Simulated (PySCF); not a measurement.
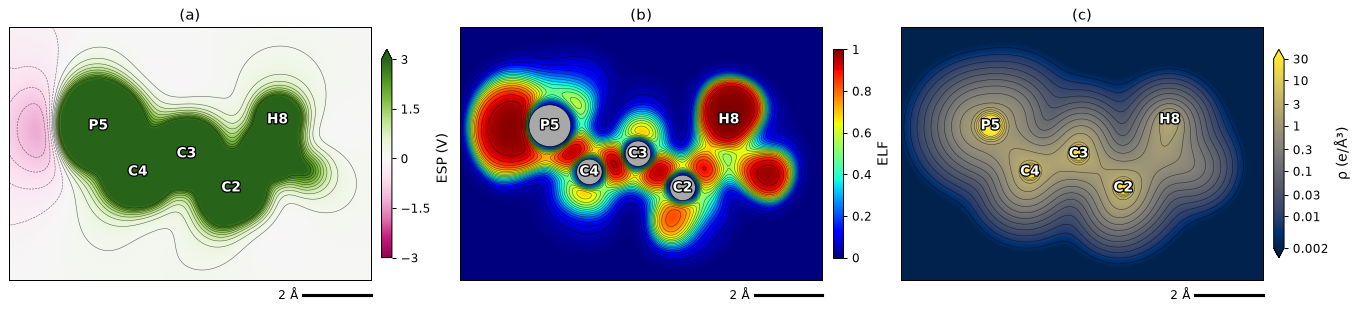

Figure. C4H11P (SMILES CCCCP). (a) molecular electrostatic potential; (b) electron localisation function; (c) total electron density on the plane of atoms C3, C4 and P5. Grey discs cover the atomic cores in the ELF map.

Geometry: GFN2-xTB, normal-mode sample at 1000 K.

Computed with PySCF 2.14.0, PBE0/pcSseg-1, SCF density, gas phase, non-relativistic.

Input file:

```
{"job": {"kind": "nmr", "xc": "PBE0", "basis": "pcSseg-1"}, "charge": 0, "multiplicity": 1}
C     -2.190804     0.575550     0.415402
C     -1.220204    -0.350364    -0.654339
C      0.285530     0.046561    -0.060927
C      1.529385    -0.815273    -0.341861
P      2.977979    -0.085083     0.437199
H     -3.284372     0.387311     0.170230
H     -2.004812     0.332008     1.535297
H     -2.034266     1.708509     0.395383
H     -1.278667    -1.375850    -0.557804
H     -1.325252    -0.044231    -1.628638
H      0.148345     0.098823     1.007404
H      0.386102     1.049512    -0.382999
H      1.643980    -0.967177    -1.443479
H      1.652069    -1.890187    -0.003669
H      2.072719     0.061069     1.529937
H      2.864367     1.196349    -0.326865
```

Launched as:

```sh
OMP_NUM_THREADS=1 python probes_run.py task.json out
```

**Read the bonding off the picture.**

- The section cuts through C, P and H sites.
- C–C (1.54 Å): ρ is about 1.6 e/Å³ halfway; the ELF peaks at about 0.95 between the atoms, as expected for localised, covalent bonding.
- C–P (1.80 Å): the density is about 1.2 e/Å³ at the midpoint; the ELF peaks at about 0.95 between the atoms (a shared electron pair).
- C–C (1.67 Å): ρ is about 1.3 e/Å³ halfway; the ELF peaks at about 0.95 between the atoms; a shared electron pair.
- The ELF also peaks beside P5, away from the bonds: lone-pair regions.
- Outside the dense part of the molecule the potential is most negative (−1.3 V) near P5.

Run time: the PBE0/pcSseg-1 NMR shielding run behind this (16 atoms in its input) needed 19 s (wall time) on one thread of Arm Neoverse V1, with a peak memory of 0.7 GiB. The host was shared with other jobs, which can slow a run.
